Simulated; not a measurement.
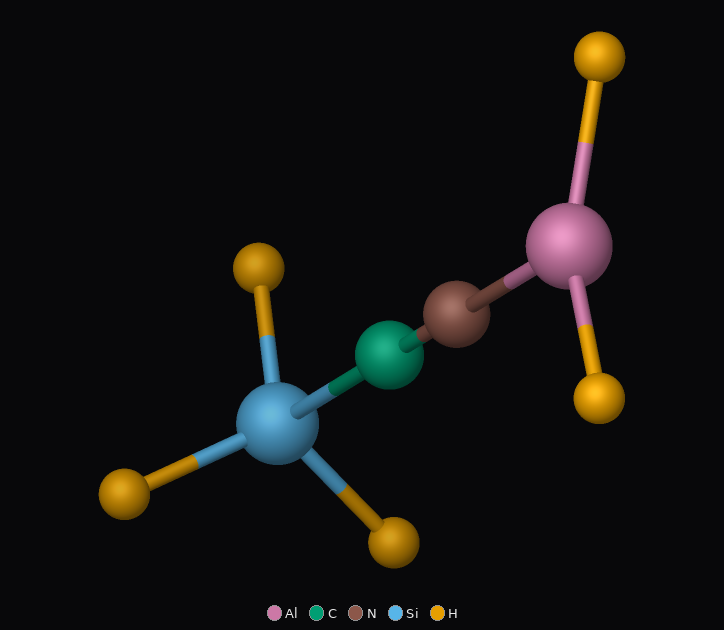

Simulated data, not a measurement (program: the program).

Ball-and-stick drawing of a structure.

Charge +1, singlet.

What is the molecular formula?

CH₅AlNSi⁺, 9 atoms: 1 carbon, 5 hydrogen, 1 aluminium, 1 nitrogen and 1 silicon.

Count the bonded pairs by element.

3 Si–H, 2 Al–H, 1 C–N, 1 Al–N, 1 C–Si. Sticks follow a distance rule.

The PBE0-D4/def2-TZVP run behind this (9 atoms in its input) took 24 s of wall time on 2 threads of Intel Xeon Platinum 8259CL. The host was shared, and the program was a development build.
